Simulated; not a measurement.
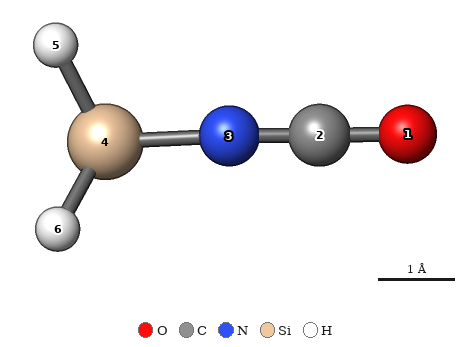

The structure as given in the input (ball-and-stick view, seen at a tilt; atoms are numbered from 1 in the order of the input). Bond lengths as drawn: C–N 1.19 Å, C–O 1.16 Å, H–Si 1.49 Å and N–Si 1.71 Å.

**Run report: CH2NOSi (charge −1), geometry relaxation**

System: CH2NOSi, charge −1.
Method: B3LYP/def2-SVP, RKS.

The geometry comes from this level: PBE0-D4/def2-TZVP. Figures and captions count atoms from 1; the log counts them from 0 in places.

Input:
```yaml
crystal:
  periodic: [false, false, false]
  atoms:
    - {symbol: O, position_ang: [1.089700, -2.025700, 1.610400]}
    - {symbol: C, position_ang: [0.648500, -1.177800, 0.945400]}
    - {symbol: N, position_ang: [0.216300, -0.284900, 0.279200]}
    - {symbol: Si, position_ang: [-0.683300, 0.591600, -0.875300]}
    - {symbol: H, position_ang: [0.261300, 1.214200, -1.839100]}
    - {symbol: H, position_ang: [-1.490500, 1.618700, -0.166800]}
basis:
  gaussian:
    orbitals: def2-SVP
total_charge: -1
hamiltonian:
  xc: {name: B3LYP}
relax: {}
```

Launch command:
```bash
dft run input.yaml --threads 1 --pin off --max-ram 3480MiB --events-out events.jsonl --progress --plain --runs-dir runs
```

The program's output:
```
The last accepted step is kept in runs//last_step.txt (removed where the run ends without a failure and the disk answers)
Functional definition: B3LYP
  name "B3LYP"
  parameter a0 = 0.2
  parameter ax = 0.72
  parameter ac = 0.81
  exchange = (1 - a0 - ax)*slater_x + ax*b88_x + a0*exact_x
  correlation = (1 - ac)*vwn_rpa_c + ac*lyp_c
744 factors; integrals over basis functions are off by at most 2.9e-4 eV
mean field evaluation 1: about -12476.3362 eV, gradient 3.2e1 eV
mean field evaluation 2: about -12469.1857 eV, gradient 6.7e1 eV
mean field evaluation 4: about -12478.8598 eV, gradient 5.6e0 eV
mean field evaluation 8: about -12478.9370 eV, gradient 6.8e-2 eV
mean field -12478.93698370 eV, -458.5924756236 hartree, gradient 1.0e-5 eV, S^2 0.000000; 0 other end points of the search recorded, 0 dependent functions left out
the calculation of the forces begins
reference -12478.93719531 eV, -458.5924834001 hartree; 19, 19 occupied and 51, 51 virtual orbitals, 744 factors
relax step   1: F+E_penalty+E_count = -12478.93698370 eV  Δ(F+E_penalty+E_count) = +0.000e0 eV  max|allowed force component| = 2.880e0 eV/Å  Δτ_max = 0.0000 Å  (25 SCF iters, accepted)
these checks for a lower state are left out or cut short: starts, cluster_reference, orbital_swaps, neighbouring_geometries, increment
744 factors; integrals over basis functions are off by at most 3.0e-4 eV
mean field evaluation 16: about -12479.2881 eV, gradient 9.4e0 eV
mean field -12479.60771853 eV, -458.6171246739 hartree, gradient 2.2e-5 eV, S^2 0.000000; 0 other end points of the search recorded, 0 dependent functions left out
the calculation of the forces begins
reference -12479.60793451 eV, -458.6171326111 hartree; 19, 19 occupied and 51, 51 virtual orbitals, 744 factors
relax step   2: F+E_penalty+E_count = -12479.60771853 eV  Δ(F+E_penalty+E_count) = -6.707e-1 eV  max|allowed force component| = 1.666e0 eV/Å  Δτ_max = 0.1947 Å  (30 SCF iters, accepted)
these checks for a lower state are left out or cut short: starts, cluster_reference, orbital_swaps, neighbouring_geometries, increment
744 factors; integrals over basis functions are off by at most 3.0e-4 eV
mean field -12479.73118639 eV, -458.6216620342 hartree, gradient 2.4e-5 eV, S^2 0.000000; 0 other end points of the search recorded, 0 dependent functions left out
the calculation of the forces begins
reference -12479.73140521 eV, -458.6216700758 hartree; 19, 19 occupied and 51, 51 virtual orbitals, 744 factors
relax step   3: F+E_penalty+E_count = -12479.73118639 eV  Δ(F+E_penalty+E_count) = -1.235e-1 eV  max|allowed force component| = 6.853e-1 eV/Å  Δτ_max = 0.1206 Å  (29 SCF iters, accepted)
these checks for a lower state are left out or cut short: starts, cluster_reference, orbital_swaps, neighbouring_geometries, increment
744 factors; integrals over basis functions are off by at most 3.0e-4 eV
mean field evaluation 32: about -12479.7480 eV, gradient 1.2e-1 eV
mean field -12479.74807273 eV, -458.6222825956 hartree, gradient 1.0e-5 eV, S^2 0.000000; 0 other end points of the search recorded, 0 dependent functions left out
the calculation of the forces begins
reference -12479.74829197 eV, -458.6222906528 hartree; 19, 19 occupied and 51, 51 virtual orbitals, 744 factors
relax step   4: F+E_penalty+E_count = -12479.74807273 eV  Δ(F+E_penalty+E_count) = -1.689e-2 eV  max|allowed force component| = 8.452e-2 eV/Å  Δτ_max = 0.0412 Å  (31 SCF iters, accepted)
these checks for a lower state are left out or cut short: starts, cluster_reference, orbital_swaps, neighbouring_geometries, increment
744 factors; integrals over basis functions are off by at most 3.0e-4 eV
mean field -12479.75028789 eV, -458.6223640015 hartree, gradient 1.0e-5 eV, S^2 0.000000; 0 other end points of the search recorded, 0 dependent functions left out
the calculation of the forces begins
reference -12479.75050703 eV, -458.6223720548 hartree; 19, 19 occupied and 51, 51 virtual orbitals, 744 factors
relax step   5: F+E_penalty+E_count = -12479.75028789 eV  Δ(F+E_penalty+E_count) = -2.215e-3 eV  max|allowed force component| = 1.206e-1 eV/Å  Δτ_max = 0.0287 Å  (31 SCF iters, accepted)
these checks for a lower state are left out or cut short: starts, cluster_reference, orbital_swaps, neighbouring_geometries, increment
744 factors; integrals over basis functions are off by at most 2.9e-4 eV
mean field -12479.75155778 eV, -458.6224106690 hartree, gradient 2.7e-5 eV, S^2 0.000000; 0 other end points of the search recorded, 0 dependent functions left out
the calculation of the forces begins
reference -12479.75177732 eV, -458.6224187369 hartree; 19, 19 occupied and 51, 51 virtual orbitals, 744 factors
relax step   6: F+E_penalty+E_count = -12479.75155778 eV  Δ(F+E_penalty+E_count) = -1.270e-3 eV  max|allowed force component| = 2.887e-1 eV/Å  Δτ_max = 0.0380 Å  (29 SCF iters, accepted)
these checks for a lower state are left out or cut short: starts, cluster_reference, orbital_swaps, neighbouring_geometries, increment
744 factors; integrals over basis functions are off by at most 2.9e-4 eV
mean field -12479.75327899 eV, -458.6224739223 hartree, gradient 1.0e-5 eV, S^2 0.000000; 0 other end points of the search recorded, 0 dependent functions left out
the calculation of the forces begins
reference -12479.75349886 eV, -458.6224820024 hartree; 19, 19 occupied and 51, 51 virtual orbitals, 744 factors
relax step   7: F+E_penalty+E_count = -12479.75327899 eV  Δ(F+E_penalty+E_count) = -1.721e-3 eV  max|allowed force component| = 2.379e-2 eV/Å  Δτ_max = 0.0099 Å  (31 SCF iters, accepted)
these checks for a lower state are left out or cut short: starts, cluster_reference, orbital_swaps, neighbouring_geometries, increment
744 factors; integrals over basis functions are off by at most 2.9e-4 eV
mean field -12479.75328587 eV, -458.6224741750 hartree, gradient 6.9e-5 eV, S^2 0.000000; 0 other end points of the search recorded, 0 dependent functions left out
the calculation of the forces begins
reference -12479.75350574 eV, -458.6224822551 hartree; 19, 19 occupied and 51, 51 virtual orbitals, 744 factors
relax step   8: F+E_penalty+E_count = -12479.75328587 eV  Δ(F+E_penalty+E_count) = -6.877e-6 eV  max|allowed force component| = 7.893e-3 eV/Å  Δτ_max = 0.0008 Å  (20 SCF iters, accepted)
744 factors; integrals over basis functions are off by at most 2.9e-4 eV
mean field evaluation 64: about -12477.6519 eV, gradient 3.0e1 eV
```

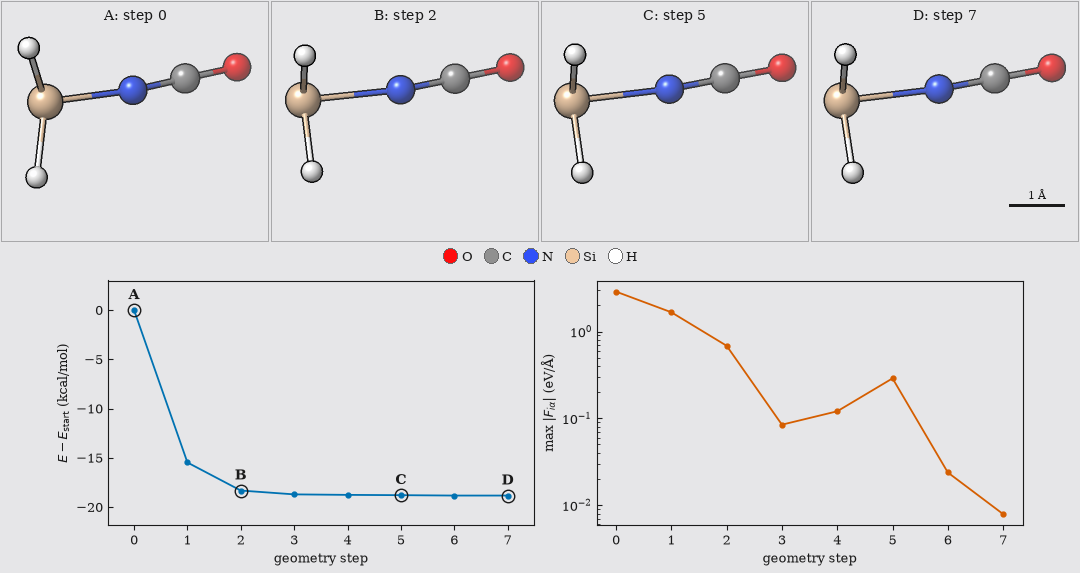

Frames of the relaxation (ball-and-stick view, seen at a tilt) above the curves, on which the letters mark them (the first geometry is step 0 here and step 1 in the log).

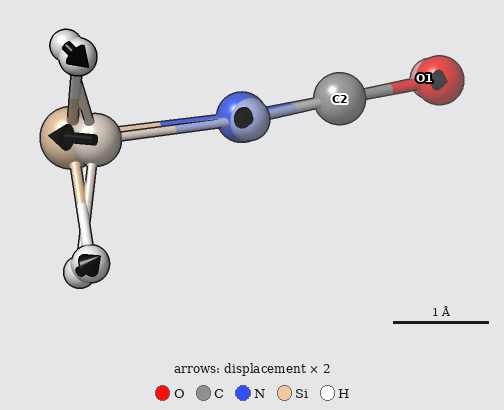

Start (faint) and end (solid) with the displacements as black arrows, magnified 2 times (ball-and-stick view, seen at a tilt). The two geometries are laid on each other by the best rigid fit. The energy falls by 18.8 kcal/mol in 7 geometry steps. The largest force component goes from 2.9 to 0.0079 eV/Å. Si4 moves most after the best rigid fit: 0.30 Å. By element the largest moves are Si 0.30 Å, H 0.19 Å, N 0.14 Å, O 0.12 Å. C stays in place. Among the contacts that change: N3–Si4 1.706 → 1.862 Å, Si4–H5 1.486 → 1.552 Å, O1–C2 1.164 → 1.201 Å, C2–N3 1.195 → 1.188 Å. Among the angles that change: H5–Si4–H6 111.4° → 92.5°, N3–Si4–H5 108.6° → 95.5°, C2–N3–Si4 162.2° → 165.5°. (Atoms are counted from 1 in the order of the input.)

```
mean field -12479.75328587 eV, -458.6224741750 hartree, gradient 6.9e-5 eV, S^2 0.000000; 1 other end points of the search recorded, 0 dependent functions left out
the calculation of the forces begins
reference -12479.75350574 eV, -458.6224822551 hartree; 19, 19 occupied and 51, 51 virtual orbitals, 744 factors
Total energy: -12479.75350574 eV, -458.6224822551 hartree
Atom 0 at     1.172154    -1.962475     1.682810 Å, force     0.003316    -0.005234     0.004712 eV/Å
Atom 1 at     0.648176    -1.173236     0.943885 Å, force    -0.004944     0.007893    -0.007087 eV/Å
Atom 2 at     0.140332    -0.378662     0.220541 Å, force     0.001708    -0.002454     0.002507 eV/Å
Atom 3 at    -0.889689     0.487455    -1.066301 Å, force    -0.000581    -0.000986    -0.000512 eV/Å
Atom 4 at     0.285119     1.297106    -1.677678 Å, force     0.000609     0.000301    -0.000208 eV/Å
Atom 5 at    -1.314092     1.665912    -0.149456 Å, force    -0.000107     0.000479     0.000588 eV/Å
Dipole moment:     0.282608    -0.283786     0.364238 e Å
```

Trajectory as extended XYZ (Å, eV, eV/Å), 8 frames, from step=1 to step=8:
```
6
Properties=species:S:1:pos:R:3:forces:R:3 step=1 energy=-12478.93698
O     1.0897   -2.0257    1.6104    1.2586  -2.6143   1.9443
C     0.6485   -1.1778    0.9454   -1.1244   2.8360  -1.8561
N     0.2163   -0.2849    0.2792    1.4970  -0.9472   1.7955
Si   -0.6833    0.5916   -0.8753   -2.8798  -1.0810  -2.7565
H     0.2613    1.2142   -1.8391    0.7961   0.8631   0.2724
H    -1.4905    1.6187   -0.1668    0.4525   0.9434   0.6004
6
Properties=species:S:1:pos:R:3:forces:R:3 step=2 energy=-12479.60772
O     1.1226   -2.0075    1.6407    0.1479  -0.2545   0.2161
C     0.6492   -1.1617    0.9422   -0.2384   0.6177  -0.3973
N     0.1840   -0.3059    0.2500    1.1869  -0.9727   1.4769
Si   -0.8032    0.4724   -0.9720   -1.5000   0.3887  -1.6657
H     0.2711    1.2785   -1.7425    0.1314   0.1266   0.2517
H    -1.3817    1.6602   -0.1646    0.2722   0.0943   0.1183
6
Properties=species:S:1:pos:R:3:forces:R:3 step=3 energy=-12479.73119
O     1.1407   -1.9936    1.6566    0.0552   0.0483   0.0462
C     0.6544   -1.1569    0.9465   -0.0814  -0.0168  -0.0808
N     0.1757   -0.3227    0.2450    0.2091  -0.3293   0.2980
Si   -0.8868    0.4357   -1.0507    0.0610   0.6853  -0.1016
H     0.2636    1.3057   -1.6711   -0.1372  -0.1902  -0.0665
H    -1.3055    1.6679   -0.1725   -0.1068  -0.1974  -0.0953
6
Properties=species:S:1:pos:R:3:forces:R:3 step=4 energy=-12479.74807
O     1.1462   -2.0130    1.6670    0.0389   0.0238   0.0351
C     0.6616   -1.1737    0.9581   -0.0583   0.0016  -0.0611
N     0.1882   -0.3337    0.2608   -0.0293   0.0470  -0.0425
Si   -0.8754    0.4753   -1.0483    0.0070   0.0332  -0.0005
H     0.2654    1.3048   -1.7104   -0.0315  -0.0407   0.0845
H    -1.3440    1.6763   -0.1734    0.0732  -0.0649  -0.0154
6
Properties=species:S:1:pos:R:3:forces:R:3 step=5 energy=-12479.75029
O     1.1555   -1.9964    1.6731    0.0811  -0.0727   0.1024
C     0.6578   -1.1750    0.9544   -0.0601   0.0237  -0.0685
N     0.1714   -0.3526    0.2474   -0.0410   0.1206  -0.0721
Si   -0.8772    0.4815   -1.0517   -0.0676  -0.0894  -0.0497
H     0.2652    1.3052   -1.6969    0.0629   0.0044   0.0255
H    -1.3307    1.6734   -0.1724    0.0246   0.0135   0.0624
6
Properties=species:S:1:pos:R:3:forces:R:3 step=6 energy=-12479.75156
O     1.1740   -1.9686    1.6860   -0.0822   0.0295  -0.0930
C     0.6465   -1.1826    0.9444   -0.0547   0.2867  -0.1265
N     0.1469   -0.3723    0.2261    0.1377  -0.2887   0.2138
Si   -0.8874    0.4866   -1.0637   -0.0158   0.0052  -0.0181
H     0.2803    1.3021   -1.6832    0.0041  -0.0156   0.0150
H    -1.3183    1.6709   -0.1559    0.0109  -0.0171   0.0088
6
Properties=species:S:1:pos:R:3:forces:R:3 step=7 energy=-12479.75328
O     1.1720   -1.9630    1.6828   -0.0108   0.0165  -0.0153
C     0.6482   -1.1731    0.9439    0.0160  -0.0238   0.0225
N     0.1408   -0.3781    0.2209   -0.0086   0.0077  -0.0109
Si   -0.8900    0.4873   -1.0666    0.0059   0.0006   0.0059
H     0.2850    1.2971   -1.6777   -0.0015  -0.0006  -0.0008
H    -1.3141    1.6658   -0.1495   -0.0010  -0.0005  -0.0014
6
Properties=species:S:1:pos:R:3:forces:R:3 step=8 energy=-12479.75329
O     1.1722   -1.9625    1.6828    0.0033  -0.0052   0.0047
C     0.6482   -1.1732    0.9439   -0.0049   0.0079  -0.0071
N     0.1403   -0.3787    0.2205    0.0017  -0.0025   0.0025
Si   -0.8897    0.4875   -1.0663   -0.0006  -0.0010  -0.0005
H     0.2851    1.2971   -1.6777    0.0006   0.0003  -0.0002
H    -1.3141    1.6659   -0.1495   -0.0001   0.0005   0.0006
```

Results in brief:

```csv
quantity,value
outcome,converged
total energy,−458.622482 hartree
basis functions,70
largest force,0.012 eV/Å
SCF solution under orbital rotations,stable
hardware,"1 thread of Arm Neoverse V2, 112 GiB of memory available, shared host"
wall time,21 s
peak memory,0.16 GiB
```
